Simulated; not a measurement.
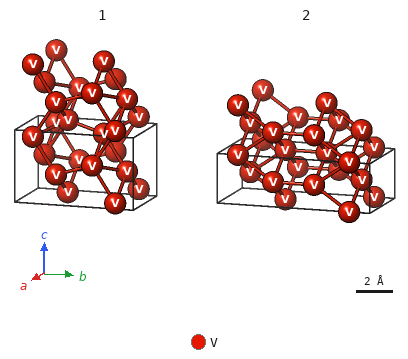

Two geometries of a crystal of V (built on the alpha-gallium_64 type) (coarse preliminary run), drawn at one scale. One is the start of a relaxation, the other its converged end. A ball-and-stick model of the conventional cell (2 times the calculation's cell), repeated 1 × 1 × 2 with one cell outlined, seen slightly off an axis. Lengths and directions refer to the drawn axes.

Method: DFT r2SCAN, scalar-relativistic, plane waves, PAW. (plane-wave cutoff 500 eV; k-point mesh 6 × 6 × 4; occupations gaussian; smearing width 0.1 eV; collinear spin; cell and atoms relaxed; force threshold 0.04 eV/Å; at most 70 steps)

Question: Which one is relaxed?

Answer: Structure 2 is the relaxed one. Case: alpha-gallium type (Cmce, No. 64). The energy falls by 938 meV per atom in 14 accepted moves (16 points after the start). Largest force component: 0.43 eV/Å at the start, 0.0085 eV/Å at the end. Pressure: 9.90 GPa at the start and 0.02 GPa at the end. The SCF was repeated twice at an unchanged geometry on a basis and grid sized afresh for the cell, which shifted the energy by 6.0 meV per atom at most. The largest moves relative to the cell, 0.27 Å, are those of V atoms. The drawn cell changes as follows: a 4.099 → 4.345 Å (+6.0 %), b 6.948 → 8.932 Å (+28.6 %), c 4.105 → 2.814 Å (−31.5 %); the volume changes by −6.6 %. Some distances before and after: V–V 4.105 → 2.814 Å, V–V 3.387 → 2.588 Å, V–V 2.540 → 2.992 Å, V–V 2.215 → 2.408 Å. New bonds form: V–V (3.39 → 2.59 Å). Among the angles between lasting bonds that change: V–V–V 113.1° → 68.7°, V–V–V 106.5° → 145.6°, V–V–V 61.8° → 72.1°. The space group (tolerance 0.01 Å) goes from Cmce (No. 64) to Fmmm (No. 69). The program noted that the starting moments weren't kept. The run may lie on a higher electronic state than the lowest, so the end point isn't shown to be the ground-state structure.

Limits of the set-up: the k-point mesh is coarse for a cell with partly filled bands.

Run time: the r2SCAN cell relaxation behind this (4 atoms in its input) took 59 s (wall time) on 4 threads (processor not recorded). The program was a development build.
